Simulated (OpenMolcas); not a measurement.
# H3O2Sb (SMILES [OH][SbH][OH]): BP86/def2-SVPD (Cholesky decomposition, core potential, electric field -0.005 a.u., field axis x)

What is the vertical singlet–triplet gap of H3O2Sb at BP86/def2-SVPD (Cholesky decomposition, core potential, electric field -0.005 a.u., field axis x)? 

Program for the calculation: OpenMolcas 26.06.

## (1) The molecule

H3O2Sb: 6 atoms, total charge 0, spin state singlet. SMILES: `[OH][SbH][OH]`. Geometry: a GFN2-xTB relaxation, a rough one for these elements and not checked as a minimum.

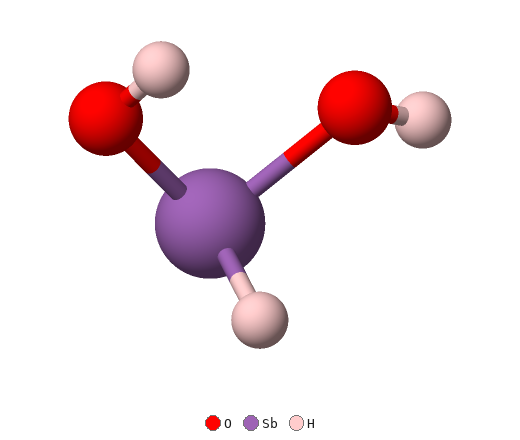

The structure, seen from a chosen angle (oxygen red, antimony purple, hydrogen pink).

## (2) The energy at BP86/def2-SVPD (Cholesky decomposition, core potential, electric field -0.005 a.u., field axis x)

The input, mol.inp:

```
&GATEWAY
BasLib
$CurrDir
Coord
6
angstrom
O       -1.066100      -0.660710      -0.207160
Sb       0.551070       0.262610      -0.859830
O        1.461070      -0.177390       0.782660
H       -1.707670      -0.835450      -0.892030
H       -0.034890       1.771550      -0.272670
H        0.796520      -0.360610       1.449030
Basis
def2-SVPD
Group
NoSym
&SEWARD
Medium
&FFPT
Dipole
X 0.005
&SCF
KSDFT
2
1.0 GGA_X_B88
1.0 GGA_C_P86
PrOrbitals
1
```

The basis set def2-SVPD is read from a file made from the Basis Set Exchange's data (not shown).

On the command line:

```bash
$ export MOLCAS_MEM=1860
$ pymolcas mol.inp > mol.log
```

Output:

```text
--- Start Module: gateway ---

                                              &GATEWAY

                       available to each process: 1.9 GB of memory, 1 thread

 Basis Set     1 Label: O.DEF2-SVPD
 Basis set is read from library:.
 basistype.tbl is not found

 Basis Set     2 Label: SB.DEF2-SVPD
 Basis set is read from library:.
 basistype.tbl is not found

 Basis Set     3 Label: O.DEF2-SVPD
 Basis set is read from library:.
 basistype.tbl is not found

 Basis Set     4 Label: H.DEF2-SVPD
 Basis set is read from library:.
 basistype.tbl is not found

++    Symmetry information:
      ---------------------

                    Character Table for C1

                             E
                    a        1  x, y, xy, Rz, z, xz, Ry, yz, Rx, I
--

++    Basis set information:
      ----------------------

      Basis set label: O.DEF2-SVPD.........

      Electronic valence basis set:
      ------------------
      Associated Effective Charge   8.000000 au
      Associated Actual Charge      8.000000 au
      Nuclear Model: Point charge

      Shell  nPrim  nBasis  Cartesian Spherical Contaminant
         s       8       4        X
         p       5       3        X
         d       2       2                 X

      Basis set label: SB.DEF2-SVPD....ECP.....

      Electronic valence basis set:
      ------------------
      Associated Effective Charge  23.000000 au
      Associated Actual Charge     51.000000 au
      Nuclear Model: Point charge

      Shell  nPrim  nBasis  Cartesian Spherical Contaminant
         s      11       5        X
         p       7       4        X
         d       7       3                 X

      Pseudo Potential specification:
      =======================================

      Number of Core Electrons:  28

      Potential  nTerms
           H       2
         s-H       4
         p-H       6
         d-H       6

[... 123 lines left out ...]
      Nuclear repulsion energy =  144.48163882
[... 30 lines left out ...]
      Nuclear repulsion energy =  144.43908182
[... 67 lines left out ...]
++ Convergence information
                                   [...]      iterations: Energy and convergence statistics
[... 19 lines left out ...]
       Convergence after  15 Iterations
[... 3 lines left out ...]
 *                                             SCF/KS-DFT Program, Final results                                             *
 *                                                       Final Results                                                       *
[... 47 lines left out ...]
[... 101 lines of this table left out ...]
      102 H6     2pz       -0.1682    0.0435    0.2442    0.2317   -0.0140    0.0233    0.1585   -0.2530    0.1259    0.1252

          Orbital           41        42        43        44        45        46        47        48        49        50
          Energy            0.2432    0.2560    0.3096    0.3253    0.3481    0.3495    0.3569    0.3688    0.4058    0.4139
          Occ. No.          0.0000    0.0000    0.0000    0.0000    0.0000    0.0000    0.0000    0.0000    0.0000    0.0000

[... 101 lines of this table left out ...]
      102 H6     2pz       -0.6910    0.0213   -0.6026   -0.8185    0.9227   -0.0218   -0.9515    1.7341   -1.7400   -0.7609
--

++    Molecular charges:
      ------------------

      Mulliken charges per centre and basis function type
      ---------------------------------------------------

                O1      SB2     O3      H4      H5      H6
      1s       3.8435  3.6963  3.8967  0.8168  0.9910  0.7221
      2px      1.4333  2.5602  1.5697  0.0288  0.0049  0.0217
      2pz      1.5200  2.7291  1.3430  0.0282  0.0021  0.0464
[... 8 lines of this table left out ...]
      N-E     -0.5714  0.9884 -0.6480  0.0862 -0.0277  0.1725

      Total electronic charge=   42.000000

      Total            charge=   -0.000000
--

++    Molecular properties:
      ---------------------

      Charge (e):
                      =   -0.0000
      Dipole Moment (debye):
      Origin of the operator (angstrom)=    0.4617    0.1214   -0.6059
                   X= -1.7862E+00               Y=  3.4847E-01               Z= -1.9769E+00           Total=  2.6870E+00
      Quadrupole Moment (debye*angstrom):
      Origin of the operator (angstrom)=    0.4617    0.1214   -0.6059
                  XX= -3.8362E+01              XY=  1.5280E+00              XZ=  6.3549E-01              YY= -3.8924E+01
                  YZ=  2.3142E-01              ZZ= -3.6798E+01
      In traceless form (debye*angstrom)
                  XX= -5.0044E-01              XY=  2.2920E+00              XZ=  9.5324E-01              YY= -1.3440E+00
                  YZ=  3.4713E-01              ZZ=  1.8444E+00
--

--- Stop Module: scf /rc=_RC_ALL_IS_WELL_ ---
--- Module scf spent 7 seconds ---

.##################.
.# Happy landing! #.
.##################.

    Timing: Wall=11.91 User=10.60 System=1.25
```

Wall time 12 s (1 thread of Arm Neoverse V1, shared host).

## (3) The triplet, same level

The input, mol.input:

```
* H3O2Sb Kohn-Sham DFT

&gateway
  baslib
  $CurrDir
  coord
  6
  angstrom
  O       -1.066100      -0.660710      -0.207160
  Sb       0.551070       0.262610      -0.859830
  O        1.461070      -0.177390       0.782660
  H       -1.707670      -0.835450      -0.892030
  H       -0.034890       1.771550      -0.272670
  H        0.796520      -0.360610       1.449030
  basis
  def2-SVPD
  group
  NoSym

&seward
  medium

&ffpt
  dipole
  X 0.005

&scf
  uhf
  spin
  3
  ksdft
  2
  1.0 GGA_X_B88
  1.0 GGA_C_P86
  prorbitals
  1
```

The basis set def2-SVPD is read from a file made from the Basis Set Exchange's data (not shown).

On the command line:

```bash
$ export MOLCAS_MEM=1860
$ pymolcas mol.input > mol.log
```

Output:

```text
--- Start Module: gateway ---

                                              &GATEWAY

                       available to each process: 1.9 GB of memory, 1 thread

 Basis Set     1 Label: O.DEF2-SVPD
 Basis set is read from library:.
 basistype.tbl is not found

 Basis Set     2 Label: SB.DEF2-SVPD
 Basis set is read from library:.
 basistype.tbl is not found

 Basis Set     3 Label: O.DEF2-SVPD
 Basis set is read from library:.
 basistype.tbl is not found

 Basis Set     4 Label: H.DEF2-SVPD
 Basis set is read from library:.
 basistype.tbl is not found

++    Symmetry information:
      ---------------------

                    Character Table for C1

                             E
                    a        1  x, y, xy, Rz, z, xz, Ry, yz, Rx, I
--

++    Basis set information:
      ----------------------

      Basis set label: O.DEF2-SVPD.........

      Electronic valence basis set:
      ------------------
      Associated Effective Charge   8.000000 au
      Associated Actual Charge      8.000000 au
      Nuclear Model: Point charge

      Shell  nPrim  nBasis  Cartesian Spherical Contaminant
         s       8       4        X
         p       5       3        X
         d       2       2                 X

      Basis set label: SB.DEF2-SVPD....ECP.....

      Electronic valence basis set:
      ------------------
      Associated Effective Charge  23.000000 au
      Associated Actual Charge     51.000000 au
      Nuclear Model: Point charge

      Shell  nPrim  nBasis  Cartesian Spherical Contaminant
         s      11       5        X
         p       7       4        X
         d       7       3                 X

      Pseudo Potential specification:
      =======================================

      Number of Core Electrons:  28

      Potential  nTerms
           H       2
         s-H       4
         p-H       6
         d-H       6

[... 123 lines left out ...]
      Nuclear repulsion energy =  144.48163882
[... 30 lines left out ...]
      Nuclear repulsion energy =  144.43908182
[... 68 lines left out ...]
++ Convergence information
                               UHF [...]      iterations: Energy and convergence statistics
[... 25 lines left out ...]
       Convergence after  23 Iterations
[... 3 lines left out ...]
 *                                             SCF/KS-DFT Program, Final results                                             *
 *                                                       Final Results                                                       *
[... 251 lines left out ...]
          Orbital           71        72        73        74        75        76        77        78        79        80
          Energy            0.6692    0.5477    1.3450   13.4389    0.5340    1.5671    1.6173    2.2504    0.4979    0.3495
          Occ. No.          0.0000    0.0000    0.0000    0.0000    0.0000    0.0000    0.0000    0.0000    0.0000    0.0000

[... 101 lines of this table left out ...]
      102 H6     2pz       -0.5427    0.2948   -0.3469   -0.4472   -1.4821   -0.7815    0.5014   -0.0126    0.7561   -1.8359

          Orbital           81        82        83        84        85        86        87        88        89        90
          Energy            2.9906    1.3094    1.4591    0.7711    2.4644    0.5848    1.6305    1.5402    2.5958    2.7629
          Occ. No.          0.0000    0.0000    0.0000    0.0000    0.0000    0.0000    0.0000    0.0000    0.0000    0.0000

[... 101 lines of this table left out ...]
      102 H6     2pz        0.2738   -0.1949    1.0594   -1.6049    0.0423    1.1590    0.0733   -0.1256    0.1418    0.3442

          Orbital           91        92        93        94        95        96        97        98
          Energy           16.6766    3.6234   51.2030    2.8083    2.8747    2.8532    0.5995    2.3489
          Occ. No.          0.0000    0.0000    0.0000    0.0000    0.0000    0.0000    0.0000    0.0000

[... 101 lines of this table left out ...]
      102 H6     2pz       -0.1553   -0.6728   -0.1288   -0.5480   -0.2419    0.0543    0.4478   -0.2304
--

++    Molecular properties:
      ---------------------

      Charge (e):
                      =   -0.0000
      Dipole Moment (debye):
      Origin of the operator (angstrom)=    0.4617    0.1214   -0.6059
                   X= -2.4695E+00               Y=  9.7259E-02               Z= -7.6893E-01           Total=  2.5883E+00
      Quadrupole Moment (debye*angstrom):
      Origin of the operator (angstrom)=    0.4617    0.1214   -0.6059
                  XX= -4.1472E+01              XY= -5.4049E-01              XZ= -8.9281E-01              YY= -3.8259E+01
                  YZ=  1.3009E+00              ZZ= -3.7725E+01
      In traceless form (debye*angstrom)
                  XX= -3.4802E+00              XY= -8.1074E-01              XZ= -1.3392E+00              YY=  1.3398E+00
                  YZ=  1.9513E+00              ZZ=  2.1404E+00
--

--- Stop Module: scf /rc=_RC_ALL_IS_WELL_ ---
--- Module scf spent 17 seconds ---

.##################.
.# Happy landing! #.
.##################.

    Timing: Wall=21.28 User=19.39 System=1.86
```

Run time: 22 s. Hardware: 1 thread of Arm Neoverse V1, shared host.

## (4) What came out

At BP86/def2-SVPD (Cholesky decomposition, core potential, electric field -0.005 a.u., field axis x):

| quantity | value |
| --- | --- |
| singlet: total energy | -392.53802 Eh |
| singlet: dipole moment | 2.69 D |
| singlet: HOMO–LUMO gap | 4.10 eV |
| triplet: total energy | -392.39710 Eh |
| triplet: dipole moment | 2.59 D |
| triplet: ⟨S²⟩ | 2.003 |
| vertical energy of the triplet above the singlet | 3.835 eV |

In words: At this shape the triplet lies 3.83 eV (370 kJ/mol) above the singlet. Mulliken charges (triplet) run from -0.63 on O1 to +0.86 on Sb2; in a basis this large or diffuse they mean little.
